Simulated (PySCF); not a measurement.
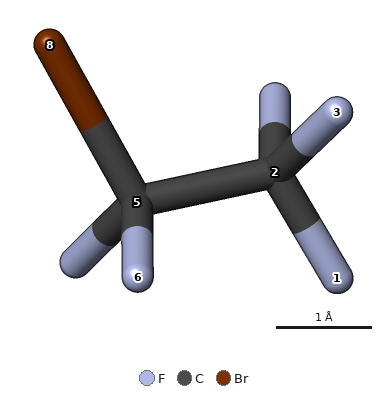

*The input geometry (stick view, seen at a tilt; atoms are numbered from 1 in the order of the input).*

Bond lengths as drawn: Br–C 1.94 Å, C–C 1.55 Å and C–F 1.33 Å.

Run report: C₂BrF₅, NMR shielding calculation

System: C₂BrF₅ (bromopentafluoroethane).
Method: GIAO PBE0/pcSseg-1 NMR shielding, non-relativistic, gas phase (PySCF 2.14.0).

The geometry comes from this level: GFN2-xTB. It belongs to a series of runs on one base structure; here: PBE0/pcSseg-1; aux def2-qzvpp-jkfit. Figures and captions count atoms from 1; the log counts them from 0 in places.

**The input**
```
{"job": {"kind": "nmr", "xc": "PBE0", "basis": "pcSseg-1", "pop": false, "scf": {"aux": "def2-qzvpp-jkfit"}}, "charge": 0, "multiplicity": 1}
F     -1.609267    -0.310329    -0.801735
C     -0.769370    -0.041716     0.192254
F     -1.121037     1.120970     0.730045
F     -0.904952    -0.986078     1.116638
C      0.691063     0.014423    -0.314706
F      0.814715     0.954602    -1.250842
F      1.031028    -1.152623    -0.860703
Br     1.876877     0.410163     1.164484
```

The first line tells a small driver script what to run in PySCF; the rest is the geometry in Å.

Run on 1 CPU thread, shared host.

Launch command:
```bash
OMP_NUM_THREADS=1 python <driver script> task.json out
```

**Output**
```
final grid: 93512 points
cycle   1  E = -3148.1631486285  dE =  2.816e-01  |g| = 1.342e+00  |ddm| = 2.636e+00
cycle   2  E = -3147.7629930033  dE =  4.002e-01  |g| = 2.027e+00  |ddm| = 1.611e+00
cycle   3  E = -3148.4052932183  dE = -6.423e-01  |g| = 1.964e-01  |ddm| = 1.095e+00
cycle   4  E = -3148.4093553286  dE = -4.062e-03  |g| = 6.801e-02  |ddm| = 1.400e-01
cycle   5  E = -3148.4098830512  dE = -5.277e-04  |g| = 1.719e-02  |ddm| = 5.613e-02
cycle   6  E = -3148.4099389045  dE = -5.585e-05  |g| = 2.903e-03  |ddm| = 1.440e-02
cycle   7  E = -3148.4099403815  dE = -1.477e-06  |g| = 5.116e-04  |ddm| = 2.480e-03
cycle   8  E = -3148.4099404270  dE = -4.547e-08  |g| = 1.626e-04  |ddm| = 5.331e-04
cycle   9  E = -3148.4099404312  dE = -4.203e-09  |g| = 5.388e-05  |ddm| = 1.427e-04
cycle  10  E = -3148.4099404316  dE = -4.538e-10  |g| = 1.081e-05  |ddm| = 4.257e-05
converged SCF energy = -3148.4099404316

GIAO shielding tensors (ppm)
atom      isotropic    diamagn.    paramagn.     s11        s22        s33       span
  0 F      278.426     470.631    -192.205    203.542    279.024    352.712    149.170
  1 C       60.465     238.949    -178.484     49.280     63.357     68.759     19.478
  2 F      264.063     470.951    -206.888    194.009    256.236    341.944    147.935
  3 F      264.110     470.963    -206.853    194.025    256.342    341.963    147.938
  4 C       49.779     238.166    -188.387     26.373     52.090     70.874     44.501
  5 F      250.408     470.443    -220.035    163.157    280.540    307.529    144.372
  6 F      250.379     470.453    -220.073    163.110    280.468    307.560    144.450
  7 Br    1783.377    3120.870   -1337.493   1052.179   1346.828   2951.125   1898.946
```

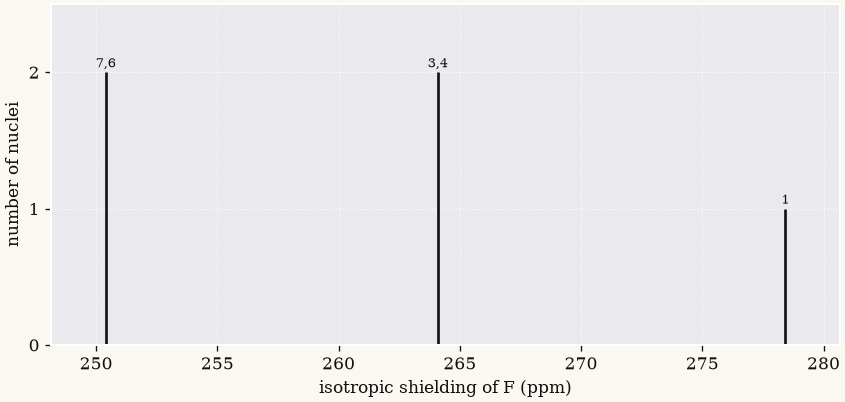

*Isotropic shieldings of the fluorine nuclei in this fixed geometry, labelled by atom number; shielding grows to the right, so chemical shift grows to the left.*

The least shielded is F7 (250.4 ppm), the most shielded F1 (278.4 ppm).

**Results in brief**

- outcome: converged
- total energy: −3148.409940 hartree
- HOMO: −9.30 eV
- LUMO: −1.11 eV
- dipole moment: 0.47 D
- isotropic shielding, F: 250.4 to 278.4 ppm
- isotropic shielding, C: 49.8 to 60.5 ppm
- isotropic shielding, Br: 1783.4 ppm
- wall time: 22 s
- peak memory: 0.67 GiB

**Remarks**

Settings chosen away from the usual ones: PBE0/pcSseg-1; aux def2-qzvpp-jkfit. Spin–orbit coupling is left out, which matters for the heavy atoms.

Hardware: one thread of Intel Xeon Platinum 8259CL. The machine was shared with other jobs.
